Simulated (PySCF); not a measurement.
**C2H4O2, SMILES `CC(=O)O`: what the electrons do**

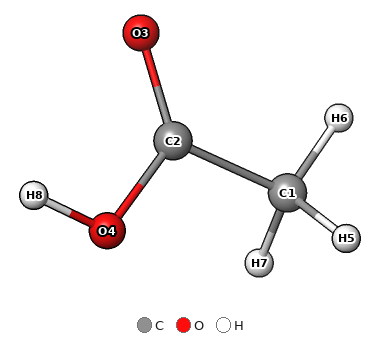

The molecule, with its atoms numbered as below. No frequency check shows the geometry to be a minimum.

Geometry (Å), atoms numbered from 1:

```
C1       1.3891   -0.1263    0.0000
C2      -0.0907    0.1257    0.0001
O3      -0.6238    1.2009   -0.0000
O4      -0.7864   -1.0208    0.0000
H5       1.6526   -0.7121    0.8772
H6       1.9246    0.8174    0.0046
H7       1.6536   -0.7035   -0.8826
H8      -1.7391   -0.8390   -0.0003
```

### 1. Bonding charge

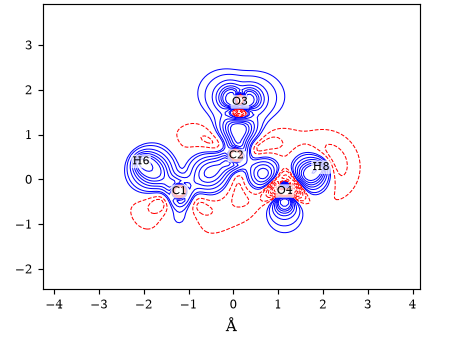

Deformation density (molecule less spherical, spin-averaged free atoms) in the plane of C1, C2, O3, O4, H6 and H8; contours at ±0.05 to ±0.8 e/Å³; solid blue lines: gain, dashed red lines: loss.

Computed with PySCF, BP86/cc-pVTZ, geometry: GFN2-xTB.

**How much density has each bond in this plane gained at its critical point, relative to the free atoms?**

O4–H8: +0.81 e/Å³ at the bond critical point (bond length 0.97 Å, Mayer order 1.0). C1–H6: +0.74 e/Å³ at the bond critical point (bond length 1.08 Å, Mayer order 1.0). C2–O3: +0.69 e/Å³ at the bond critical point (bond length 1.20 Å, Mayer order 2.1). C1–C2: +0.53 e/Å³ at the bond critical point (bond length 1.50 Å, Mayer order 0.9). C2–O4: +0.25 e/Å³ at the bond critical point (bond length 1.34 Å, Mayer order 1.2). In all, 1.7 electrons gather in the regions of gain relative to the promolecule.

### 2. Local ionisation energy

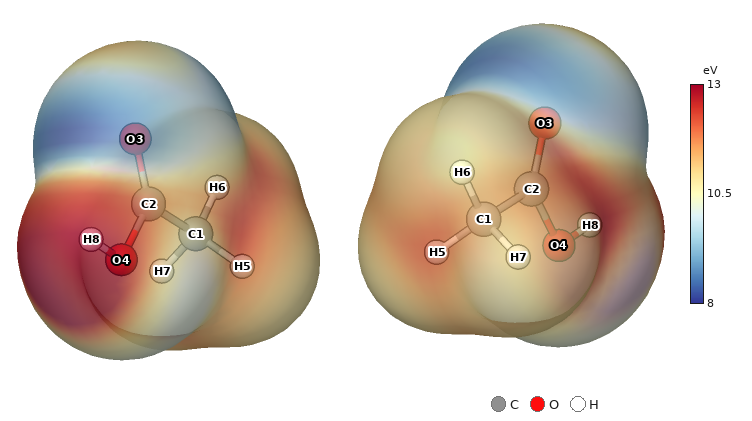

Average local ionisation energy on the surface of electron density 0.001 a.u. (back view left, front view right).

**Where are the most loosely bound electrons on this surface?**

The lowest value is 8.2 eV, near O3 (1.87 Å) and H8 (1.97 Å). Further minima include 9.8 eV, 1.8 Å from O4, and at like points elsewhere; 10.7 eV, 1.3 Å from H5, and at like points elsewhere. For comparison, the highest occupied orbital lies at −6.4 eV.

### 3. Excited states

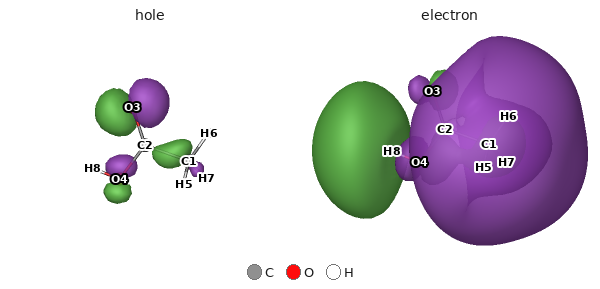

Leading natural transition orbital pair of S₃ (full linear response singlet states); the surfaces enclose about 78 % of each orbital's density.

PySCF calculation, B3LYP/def2-SVPD, gas phase; geometry: GFN2-xTB.

**Give its energy, strength and character.**

7.95 eV (156 nm), f = 0.007, n → diffuse (Rydberg-like) orbital; the leading pair carries 88 %; hole on O3 (64 %), O4 (15 %) and C2 (10 %), electron on H8 (18 %), H5 and H7 (15 % each) and C1 (13 %) (atom shares of so diffuse an orbital are rough); their centroids lie 1.4 Å apart. In canonical orbitals it is mainly HOMO → LUMO+2 (86 %). The HOMO–LUMO gap is 7.73 eV.

### 4. Removing or adding an electron

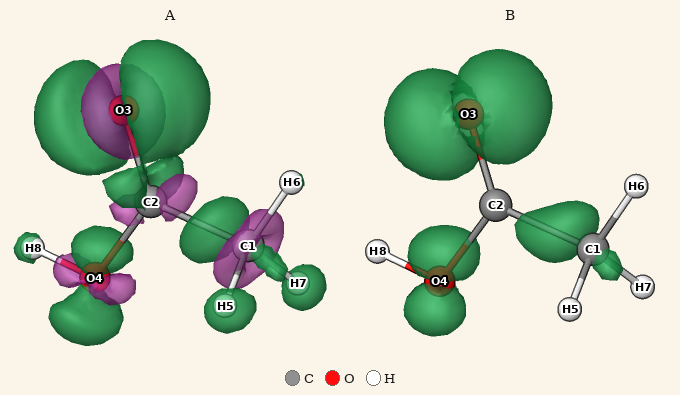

The Fukui function f⁻ from two separate SCF calculations and the density of the HOMO, at ±0.05 e/Å³ (green positive, purple negative).

Method: TPSSh/6-31+G*; geometry: GFN2-xTB; program: PySCF.

**Which panel is which, and how good is the frozen-orbital picture?**

A is f⁻ (it has negative regions), B the HOMO density. The HOMO lies on O3 (68 %), O4 (11 %) and C2 (10 %); f⁻ (Hirshfeld-condensed) is largest on O3 (0.41); the vertical ionisation energy is 10.53 eV. Relaxation shifts 27 % of the electron between atoms. The orbital energy is −7.21 eV.

### 5. Localised orbitals

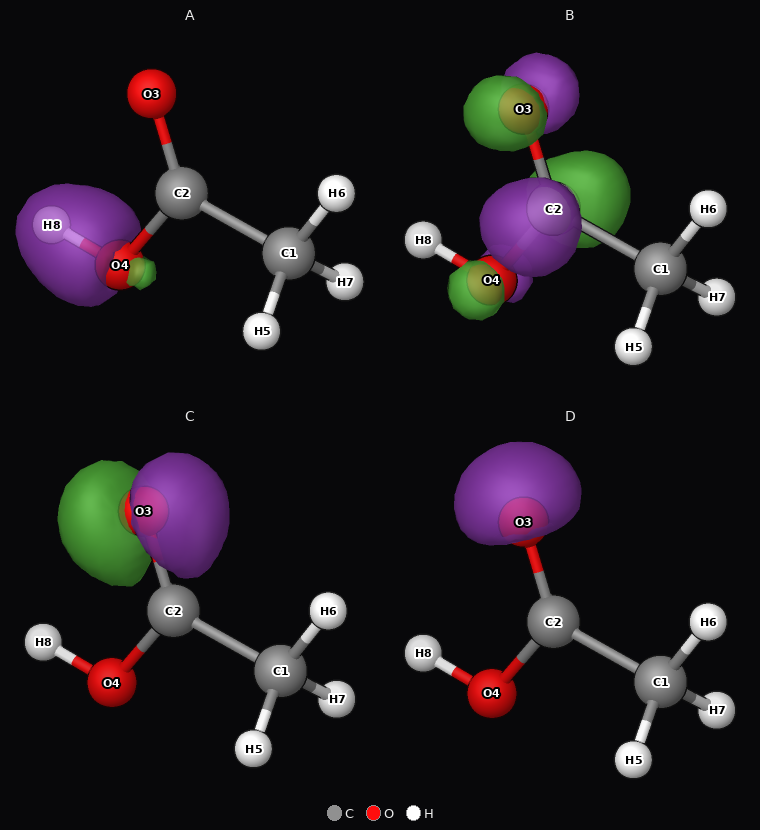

Intrinsic bond orbitals (IBO), occupied and valence-virtual; each surface holds about 70 % of the orbital's density. Energies are diagonal elements of the Fock matrix.

Computed with PySCF, CAM-B3LYP/def2-SVPD, geometry: GFN2-xTB.

**What does each orbital represent in a Lewis picture?**

By panel:
- A: σ bond O4–H8 (O4 69 %, H8 30 %; −22.9 eV)
- B: π* orbital C2–O3 (C2 60 %, O3 28 %, O4 9 %; 2.7 eV)
- C: lone pair on O3 (p-type) (O3 92 %, C2 5 %; −10.8 eV)
- D: lone pair on O3 (sp0.8-type) (O3 100 %; −17.0 eV)

**Which has the smallest and which the largest spatial spread?**

Smallest: A (0.67 Å); largest: B (1.14 Å).

### 6. Stretching a bond

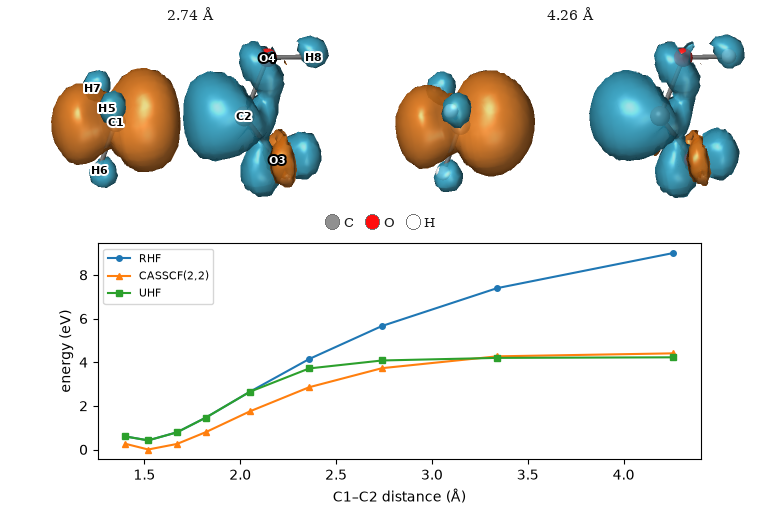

Rigid stretch of the C1–C2 bond. Broken-symmetry UHF spin density at ±0.03 e/Å³ (light blue: α, orange: β). Below: energies along the scan, from the lowest point of the three curves.

Method: def2-SVP basis; geometry: GFN2-xTB; program: PySCF.

**How does the broken-symmetry solution share the spin, and how far is it from a pure singlet?**

At 4.26 Å excess α spin lies mostly on C2 and excess β on C1; the two could be swapped at no cost. ⟨S²⟩ is 0.88 at 2.74 Å and 1.02 at 4.26 Å, against 0 for a pure singlet and 1 for an equal mix of singlet and triplet.

**Where does the UHF solution part from RHF?**

Between 2.05 Å (⟨S²⟩ = 0, the two coincide) and 2.36 Å (⟨S²⟩ = 0.57); at 4.26 Å ⟨S²⟩ is 1.02 and UHF lies 4.8 eV below RHF.

**How much energy does the stretch cost?**

By CASSCF, 4.4 eV from the lowest point of the scan (1.52 Å) to 4.26 Å; RHF gives 8.6 eV from its own lowest point. The fragments aren't relaxed and dynamic correlation is missing, so this isn't a bond dissociation energy.

The PySCF runs shown took 21 s, 6.7 min, 5.3 min, 11 s and 2.3 min on 1 thread of Arm Neoverse V1, on a shared host.
